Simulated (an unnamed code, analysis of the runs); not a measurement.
# Conductance against length: trans-(CH=CH)1 chain with amine ends, between Au (111) faces with adatoms, and longer members, part 5 of 6

How fast does the conductance fall as the molecule grows?

unnamed code; DFT PBE, plane waves, PAW; relaxation of a junction, electrodes held but for their tips (the session's first sound run).

So far, conductance of the junction (G₀): step 3 (the open system, 84 atoms, molecule oligoene 1, amine ends …) 0.0415; step 6 (88 atoms, molecule oligoene 2, amine ends, units 2) 0.0511; step 9 (92 atoms, molecule oligoene 3, amine ends, units 3) 0.0490.

## Step 11: Relaxation of the scattering region, 96 atoms, molecule oligoene 4, amine ends, units 4

This step: DFT PBE, plane waves, PAW; relaxation of a junction, electrodes held but for their tips (unnamed code).

System of this step: trans-(CH=CH)4 chain with amine ends, between Au (111) faces with adatoms. The cell holds 96 atoms: 74 Au, 2 N, 8 C and 12 H. Cell: a = 8.825 Å, b = 8.825 Å, c = 34.219 Å, α = 90.0°, β = 90.0°, γ = 60.0°. Electrodes: Au (111) 3x3 face with an adatom; the apex atoms were set 12.939 Å apart; the free molecule is N/C=C/C=C/C=C/C=C/N. Regions: lower lead, 37 atoms (37 Au); bridge, 22 atoms (2 N, 8 C and 12 H); upper lead, 37 atoms (37 Au). The structure is stacked along c, and the current runs across the ab planes.

The bridge and the electrodes' tips relax, while 72 atoms stay at the lead's spacing, so that the ends still repeat as a lead.

Input file input.yaml:

```yaml
crystal:
  lattice:
    - [8.8246926292, 0.0, 0.0]
    - [4.4123463146, 7.6424079975, 0.0]
    - [0.0, 0.0, 34.2186897666]
  atoms:
    - { symbol: Au, position: [0.722222222, 0.722222222, 0.0] }
    - { symbol: Au, position: [0.722222222, 0.055555556, 0.0] }
    - { symbol: Au, position: [0.722222222, 0.388888889, 0.0] }
    - { symbol: Au, position: [0.055555556, 0.722222222, 0.0] }
    - { symbol: Au, position: [0.055555556, 0.055555556, 0.0] }
    - { symbol: Au, position: [0.055555556, 0.388888889, 0.0] }
    - { symbol: Au, position: [0.388888889, 0.722222222, 0.0] }
    - { symbol: Au, position: [0.388888889, 0.055555556, 0.0] }
    - { symbol: Au, position: [0.388888889, 0.388888889, 0.0] }
    - { symbol: Au, position: [0.833333333, 0.833333333, 0.070189044] }
    - { symbol: Au, position: [0.833333333, 0.166666667, 0.070189044] }
    - { symbol: Au, position: [0.833333333, 0.5, 0.070189044] }
    - { symbol: Au, position: [0.166666667, 0.833333333, 0.070189044] }
    - { symbol: Au, position: [0.166666667, 0.166666667, 0.070189044] }
    - { symbol: Au, position: [0.166666667, 0.5, 0.070189044] }
    - { symbol: Au, position: [0.5, 0.833333333, 0.070189044] }
    - { symbol: Au, position: [0.5, 0.166666667, 0.070189044] }
    - { symbol: Au, position: [0.5, 0.5, 0.070189044] }
    - { symbol: Au, position: [0.944444444, 0.944444444, 0.140378088] }
    - { symbol: Au, position: [0.944444444, 0.277777778, 0.140378088] }
    - { symbol: Au, position: [0.944444444, 0.611111111, 0.140378088] }
    - { symbol: Au, position: [0.277777778, 0.944444444, 0.140378088] }
    - { symbol: Au, position: [0.277777778, 0.277777778, 0.140378088] }
    - { symbol: Au, position: [0.277777778, 0.611111111, 0.140378088] }
    - { symbol: Au, position: [0.611111111, 0.944444444, 0.140378088] }
    - { symbol: Au, position: [0.611111111, 0.277777778, 0.140378088] }
    - { symbol: Au, position: [0.611111111, 0.611111111, 0.140378088] }
    - { symbol: Au, position: [0.055555556, 0.055555556, 0.210567132] }
    - { symbol: Au, position: [0.055555556, 0.388888889, 0.210567132] }
    - { symbol: Au, position: [0.055555556, 0.722222222, 0.210567132] }
[... 7 lines left out ...]
    - { symbol: "N", position: [0.280525417, 0.530054442, 0.312784656] }
    - { symbol: C, position: [0.357643086, 0.457712736, 0.347892925] }
    - { symbol: C, position: [0.36574379, 0.543555614, 0.379341697] }
    - { symbol: C, position: [0.450114982, 0.456889135, 0.415385062] }
    - { symbol: C, position: [0.457757251, 0.543389349, 0.446879629] }
    - { symbol: C, position: [0.542242727, 0.456607359, 0.482931251] }
    - { symbol: C, position: [0.549885056, 0.543107768, 0.514425771] }
    - { symbol: C, position: [0.634256376, 0.456441705, 0.550469168] }
    - { symbol: C, position: [0.642356956, 0.542285147, 0.581917847] }
    - { symbol: "N", position: [0.719474736, 0.469944136, 0.617026152] }
    - { symbol: H, position: [0.194742553, 0.660966109, 0.314022044] }
    - { symbol: H, position: [0.229497866, 0.463693819, 0.298881911] }
    - { symbol: H, position: [0.416299707, 0.315888186, 0.348154052] }
    - { symbol: H, position: [0.307484713, 0.684957975, 0.37816295] }
    - { symbol: H, position: [0.509133943, 0.315211035, 0.416223161] }
    - { symbol: H, position: [0.398835054, 0.685058095, 0.445986348] }
    - { symbol: H, position: [0.601164882, 0.314938638, 0.483824564] }
    - { symbol: H, position: [0.490866096, 0.684785835, 0.513587604] }
    - { symbol: H, position: [0.692515662, 0.315039342, 0.551647996] }
    - { symbol: H, position: [0.583700103, 0.684109745, 0.581656599] }
    - { symbol: H, position: [0.805257188, 0.339032333, 0.61578894] }
    - { symbol: H, position: [0.770502381, 0.536304941, 0.630928767] }
[... 29 lines left out ...]
    - { symbol: Au, position: [0.611111111, 0.944444444, 0.929810956] }
    - { symbol: Au, position: [0.611111111, 0.277777778, 0.929810956] }
    - { symbol: Au, position: [0.944444444, 0.611111111, 0.929810956] }
    - { symbol: Au, position: [0.944444444, 0.944444444, 0.929810956] }
    - { symbol: Au, position: [0.944444444, 0.277777778, 0.929810956] }
    - { symbol: Au, position: [0.277777778, 0.611111111, 0.929810956] }
    - { symbol: Au, position: [0.277777778, 0.944444444, 0.929810956] }
    - { symbol: Au, position: [0.277777778, 0.277777778, 0.929810956] }
kpoints:
  mp_grid: { grid: [2, 2, 1] }
scf:
  occupations: { method: fermi_dirac, width: 0.1 }
hamiltonian:
  xc: pbe
relax:
  constraints:
    - { sites: [0, 1, 2, 3, 4, 5, 6, 7, 8, 9, 10, 11, 12, 13, 14, 15, 16, 17, 18, 19, 20, 21, 22, 23, 24, 25, 26, 27, 28, 29, 30, 31, 32, 33, 34, 35, 60, 61, 62, 63, 64, 65, 66, 67, 68, 69, 70, 71, 72, 73, 74, 75, 76, 77, 78, 79, 80, 81, 82, 83, 84, 85, 86, 87, 88, 89, 90, 91, 92, 93, 94, 95] }
  f_tol: 0.05
  max_steps: 35
```

Launch:

```sh
dft run input.yaml --threads 16 --pin off --max-ram 61440MiB --backend cuda --events-out ev --progress --plain --runs-dir out --max-vram 78GiB
```

Numbers of over 12 decimals in the logs are rounded to 6 here.

The log of the run:

```text
[...]
SCF 1 converged in 7 iterations: F = -976007.740091 eV  dr2 = 1.00e-5
[...]
relax step   2: F+E_penalty+E_count = -976008.02119905 eV  Δ(F+E_penalty+E_count) = -2.811e-1 eV  max|allowed force component| = 7.235e-1 eV/Å  Δτ_max = 0.1985 Å  (5 SCF iters, dr2 threshold 1.00e-4 eV, accepted)
[...]
- { symbol: Au, position: [0.277778, 0.944444, 0.719244] }
    - { symbol: Au, position: [0.611111111, 0.277778, 0.719244] }
    - { symbol: Au, position: [0.611111111, 0.611111111, 0.719244] }
    - { symbol: Au, position: [0.611111, 0.944444, 0.719244] }
    - { symbol: Au, position: [0.944444, 0.277778, 0.719244] }
[...]
- { symbol: Au, position: [0.944444, 0.277778, 0.929811] }
    - { symbol: Au, position: [0.277778, 0.611111111, 0.929811] }
    - { symbol: Au, position: [0.277778, 0.944444, 0.929811] }
    - { symbol: Au, position: [0.277777778, 0.277778, 0.929811] }
[key lines of the parts left out:]
SCF converged after 8 iterations
```

Wall time 44 s (1 × NVIDIA GB200 with 16 threads of Arm Neoverse V2, shared host); peak memory 2 GiB; 2.1 min of CPU time.

Relaxation path:

| step | energy less that of the first step (eV) | largest force component (eV/Å) |
| --- | --- | --- |
| 1 | 0.0000 | 1.3906 |
| 2 | -0.2811 | 0.7235 |
| 3 | -0.3904 | 0.3365 |
| 4 | -0.3588 | 0.6941 |
| 5 | -0.4131 | 0.0728 |
| 6 | -0.4191 | 0.0856 |
| 7 | -0.4242 | 0.1090 |
| 8 | -0.4284 | 0.1236 |
| 9 | -0.4326 | 0.1394 |
| 10 | -0.4376 | 0.1492 |
| 11 | -0.4411 | 0.1339 |
| 12 | -0.4452 | 0.1354 |
| 13 | -0.4481 | 0.1249 |
| 14 | -0.4507 | 0.1095 |
| 15 | -0.4532 | 0.0890 |
| 16 | -0.4553 | 0.0377 |
| 17 | -0.4553 | 0.0377 |
| 18 | -0.4565 | 0.0487 |

Relaxation step 4 was tried and not accepted.

The atoms that moved most (Å):

| atom | dx | dy | dz | length |
| --- | --- | --- | --- | --- |
| H49 | 0.169 | 1.076 | -0.136 | 1.098 |
| H59 | -0.169 | -1.076 | 0.136 | 1.098 |
| H50 | -0.718 | 0.806 | 0.072 | 1.082 |
| H57 | 0.718 | -0.806 | -0.072 | 1.082 |
| H48 | 0.692 | 0.668 | -0.025 | 0.962 |
| H58 | -0.692 | -0.668 | 0.025 | 0.962 |
| H52 | -0.762 | 0.520 | 0.129 | 0.931 |
| H55 | 0.762 | -0.520 | -0.129 | 0.931 |

The largest force component on a free atom ends at 0.049 eV/Å, under the limit of 0.05. The apex atoms end 13.15 Å apart, and their nearest bridge atoms lie at 2.33 Å (Au–N) and 2.33 Å (Au–N).

## Step 12: The open system, 96 atoms, molecule oligoene 4, amine ends, units 4

This step: DFT PBE, plane waves, PAW; transmission of a junction between electrodes (unnamed code).

The transmission is computed for this geometry in the same way.

Input file input.yaml:

```yaml
crystal:
  lattice:
    - [8.8246926292, 0.0, 0.0]
    - [4.4123463146, 7.6424079975, 0.0]
    - [0.0, 0.0, 34.2186897666]
  atoms:
    - { symbol: Au, position: [0.722222222, 0.722222222, -1.48e-08] }
    - { symbol: Au, position: [0.722222222, 0.055555556, -1.48e-08] }
    - { symbol: Au, position: [0.722222222, 0.388888889, -1.48e-08] }
    - { symbol: Au, position: [0.055555556, 0.722222222, -1.48e-08] }
    - { symbol: Au, position: [0.055555556, 0.055555556, -1.48e-08] }
    - { symbol: Au, position: [0.055555556, 0.388888889, -1.48e-08] }
    - { symbol: Au, position: [0.388888889, 0.722222222, -1.48e-08] }
    - { symbol: Au, position: [0.388888889, 0.055555556, -1.48e-08] }
    - { symbol: Au, position: [0.388888889, 0.388888889, -1.48e-08] }
    - { symbol: Au, position: [0.833333333, 0.833333333, 0.0701890292] }
    - { symbol: Au, position: [0.833333333, 0.166666667, 0.0701890292] }
    - { symbol: Au, position: [0.833333333, 0.5, 0.0701890292] }
    - { symbol: Au, position: [0.166666667, 0.833333333, 0.0701890292] }
    - { symbol: Au, position: [0.166666667, 0.166666667, 0.0701890292] }
    - { symbol: Au, position: [0.166666667, 0.5, 0.0701890292] }
    - { symbol: Au, position: [0.5, 0.833333333, 0.0701890292] }
    - { symbol: Au, position: [0.5, 0.166666667, 0.0701890292] }
    - { symbol: Au, position: [0.5, 0.5, 0.0701890292] }
    - { symbol: Au, position: [0.944444444, 0.944444444, 0.1403780732] }
    - { symbol: Au, position: [0.944444444, 0.277777778, 0.1403780732] }
    - { symbol: Au, position: [0.944444444, 0.611111111, 0.1403780732] }
    - { symbol: Au, position: [0.277777778, 0.944444444, 0.1403780732] }
    - { symbol: Au, position: [0.277777778, 0.277777778, 0.1403780732] }
    - { symbol: Au, position: [0.277777778, 0.611111111, 0.1403780732] }
    - { symbol: Au, position: [0.611111111, 0.944444444, 0.1403780732] }
    - { symbol: Au, position: [0.611111111, 0.277777778, 0.1403780732] }
    - { symbol: Au, position: [0.611111111, 0.611111111, 0.1403780732] }
    - { symbol: Au, position: [0.055555556, 0.055555556, 0.2105671172] }
    - { symbol: Au, position: [0.055555556, 0.388888889, 0.2105671172] }
    - { symbol: Au, position: [0.055555556, 0.722222222, 0.2105671172] }
[... 7 lines left out ...]
    - { symbol: "N", position: [0.2631510326, 0.6194562026, 0.3126958321] }
    - { symbol: C, position: [0.2910804457, 0.5403237778, 0.3496364689] }
    - { symbol: C, position: [0.3454914817, 0.5940939187, 0.3809926569] }
    - { symbol: C, position: [0.3995963484, 0.501215253, 0.4170055963] }
    - { symbol: C, position: [0.4692127474, 0.5478103843, 0.4471918885] }
    - { symbol: C, position: [0.5307872526, 0.4521896157, 0.4826190378] }
    - { symbol: C, position: [0.6004036516, 0.498784747, 0.5128053301] }
    - { symbol: C, position: [0.6545085183, 0.4059060813, 0.5488182695] }
    - { symbol: C, position: [0.7089195543, 0.4596762222, 0.5801744575] }
    - { symbol: "N", position: [0.7368489674, 0.3805437974, 0.6171150943] }
    - { symbol: H, position: [0.229421943, 0.7483647085, 0.3133023041] }
    - { symbol: H, position: [0.1782143469, 0.6045210396, 0.2949008572] }
    - { symbol: H, position: [0.2821958911, 0.4212907098, 0.3502449674] }
    - { symbol: H, position: [0.3570555727, 0.7117782268, 0.378141751] }
    - { symbol: H, position: [0.3888053294, 0.3832186914, 0.4199998767] }
    - { symbol: H, position: [0.4800365937, 0.6657517169, 0.4440148467] }
    - { symbol: H, position: [0.5199634063, 0.3342482831, 0.4857960797] }
    - { symbol: H, position: [0.6111946706, 0.6167813086, 0.5098110497] }
    - { symbol: H, position: [0.6429444273, 0.2882217732, 0.5516691754] }
    - { symbol: H, position: [0.7178041089, 0.5787092902, 0.579565959] }
    - { symbol: H, position: [0.770578057, 0.2516352915, 0.6165086223] }
    - { symbol: H, position: [0.8217856531, 0.3954789604, 0.6349100691] }
[... 29 lines left out ...]
    - { symbol: Au, position: [0.611111111, 0.944444444, 0.9298109412] }
    - { symbol: Au, position: [0.611111111, 0.277777778, 0.9298109412] }
    - { symbol: Au, position: [0.944444444, 0.611111111, 0.9298109412] }
    - { symbol: Au, position: [0.944444444, 0.944444444, 0.9298109412] }
    - { symbol: Au, position: [0.944444444, 0.277777778, 0.9298109412] }
    - { symbol: Au, position: [0.277777778, 0.611111111, 0.9298109412] }
    - { symbol: Au, position: [0.277777778, 0.944444444, 0.9298109412] }
    - { symbol: Au, position: [0.277777778, 0.277777778, 0.9298109412] }
kpoints:
  mp_grid: { grid: [4, 4, 1] }
scf:
  occupations: { method: fermi_dirac, width: 0.1 }
hamiltonian:
  xc: pbe
output:
  transmission: { leads: [[87, 0]], e_range: [-0.7, 0.7], de: 0.035, kmesh: [4, 4] }
  dos: { projected: true, e_range: [-5, 4] }
  write_potential: true
  write_density: true
  volumetric_format: npy
```

The log of the run:

```text
[...]
Crystal: 96 atoms, lattice volume = 2307.774 Å³
Basis set: ecut = 420 eV, 45121 PW (Γ)
Bands: 876, of which v1, the nominal top of the filled ones, is band 730 counted from 1 (729 counted from 0)
Symmetry: 2 space group operations
[...]
k-points: 10 of 16
[...]
transmission: 468 of 520 steps passed
[...]
SCF converged after 9 iterations
[...]
--- Transmission ---
  basis      : 595 plane waves across, 52 finite elements along
  points     : 10, standing for a mesh of 4 x 4
  on the GPU : 10 of these points
[...]
filled         : 0.2 meV over the level at which it is neutral
    channels       : 7.687500e0 a spin
[...]
junction   : crystal 0 to crystal 0, -0.50 to 31.31 Å
    transmission   : 5.523650e-2 a spin
[...]
resistance     : 1.5438e-1 Ω µm² beyond half of each lead's own
```

Run time: 3.6 min. Hardware: 1 × NVIDIA GB200 with 16 threads; peak memory 19 GiB; 27 min of CPU time.

The transmission, one spin by energy, zero at the Fermi level:

| energy (eV) | transmission, one spin |
| --- | --- |
| -0.700 | 0.920 |
| -0.665 | 0.986 |
| -0.595 | 0.850 |
| -0.490 | 0.462 |
| -0.385 | 0.229 |
| -0.315 | 0.154 |
| -0.210 | 0.101 |
| -0.105 | 0.0723 |
| 0.000 | 0.0552 |
| 0.105 | 0.0455 |
| 0.210 | 0.0489 |
| 0.315 | 0.0205 |
| 0.385 | 0.0187 |
| 0.490 | 0.0176 |
| 0.595 | 0.0178 |
| 0.700 | 0.0191 |

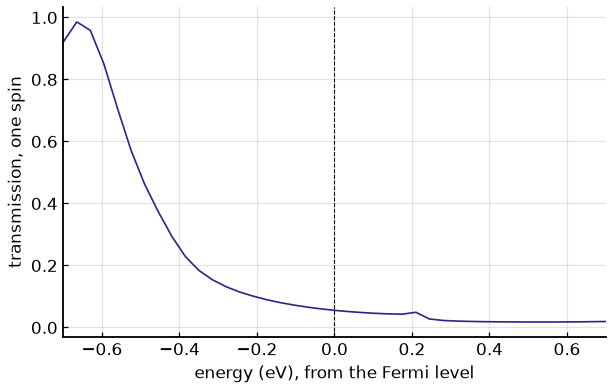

Transmission, one spin, plotted against energy.

The conductance is 0.0560 G₀. The conductance is 1.1 times that of the last run that gave one. The lead's Hamiltonian steps by 30.4 meV, which the program calls too much for a lead. The largest term of the program's error estimate is 36 %, from the k-mesh.

## Step 13: Side by side

Times are for 1 × NVIDIA GB200 with 16 threads of Arm Neoverse V2, shared host. The runs compared:

| no. | molecule | units | transmission at the Fermi level (a spin, zone mean) | potential step in the lower lead (meV) | junction conductance (S/m²) | conductance of the junction (G₀) | resistance-area product beyond the leads (Ω um²) | time | memory (GiB) |
| --- | --- | --- | --- | --- | --- | --- | --- | --- | --- |
| 1 | oligoene 1, amine ends | 1 | 0.04126 | 29.5 | 4.77e12 | 0.04151 | 0.2086 | 8.3 min | 18 |
| 2 | oligoene 2, amine ends | 2 | 0.05082 | 30.6 | 5.87e12 | 0.05111 | 0.1692 | 3.6 min | 18 |
| 3 | oligoene 3, amine ends | 3 | 0.04864 | 30.3 | 5.63e12 | 0.04904 | 0.1764 | 3.2 min | 18 |
| 4 | oligoene 4, amine ends | 4 | 0.05524 | 30.4 | 6.43e12 | 0.05597 | 0.1544 | 3.6 min | 19 |

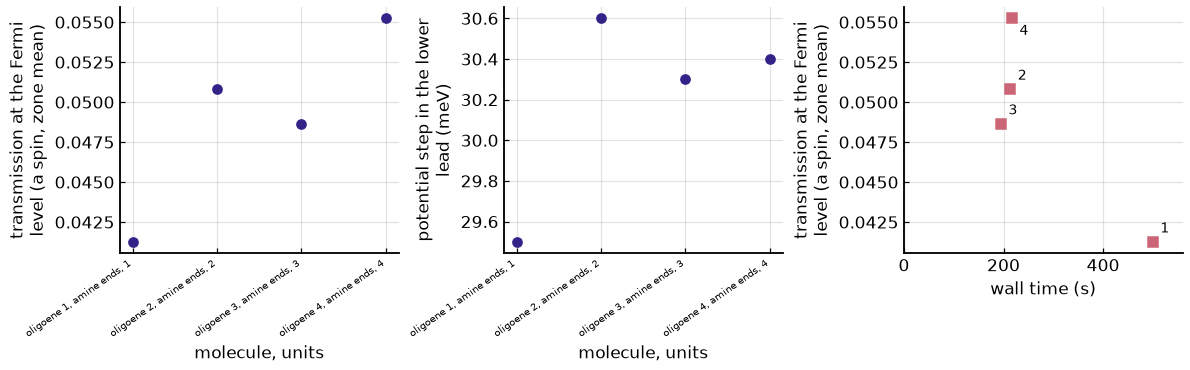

The series as plots; the last panel sets the first result against cost, with the runs numbered as in the table.

The runs together. Transmission against energy, zero at the Fermi level:

| energy (eV) | oligoene 1, amine ends, 1 | oligoene 2, amine ends, 2 | oligoene 3, amine ends, 3 | oligoene 4, amine ends, 4 |
| --- | --- | --- | --- | --- |
| -0.700 | 0.0909 | 0.190 | 0.517 | 0.920 |
| -0.560 | 0.0900 | 0.148 | 0.271 | 0.707 |
| -0.455 | 0.0780 | 0.111 | 0.169 | 0.374 |
| -0.315 | 0.0529 | 0.0744 | 0.0935 | 0.154 |
| -0.175 | 0.0460 | 0.0611 | 0.0669 | 0.0895 |
| -0.070 | 0.0427 | 0.0542 | 0.0545 | 0.0655 |
| 0.000 | 0.0413 | 0.0508 | 0.0486 | 0.0552 |
| 0.070 | 0.0410 | 0.0490 | 0.0445 | 0.0481 |
| 0.175 | 0.0458 | 0.0500 | 0.0423 | 0.0428 |
| 0.210 | 0.0637 | 0.0639 | 0.0496 | 0.0489 |
| 0.315 | 0.0225 | 0.0252 | 0.0211 | 0.0205 |
| 0.455 | 0.0182 | 0.0212 | 0.0182 | 0.0179 |
| 0.560 | 0.0175 | 0.0202 | 0.0176 | 0.0176 |
| 0.700 | 0.0173 | 0.0203 | 0.0184 | 0.0191 |

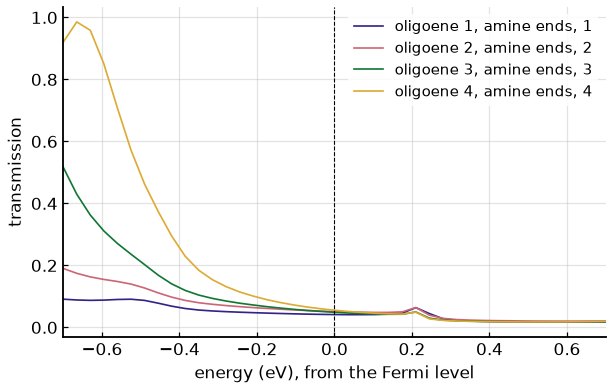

Transmission against energy.

## Step 14: Conductance and thermopower from T(E), 96 atoms

This step: Landauer integrals over the computed T(E), interpolated linearly between its energies (analysis of the runs above).

[end of part 5 of 6]

[Logs are printed without paths, hosts, clocks, repeated set-up lines and the standing remarks that a program may print on its own settings, such as how far it seeks lower states.]

[Hosts, paths, dates, database ids (printed as entryN), source tags and the programs' standing remarks are cut or masked in the printed files.]
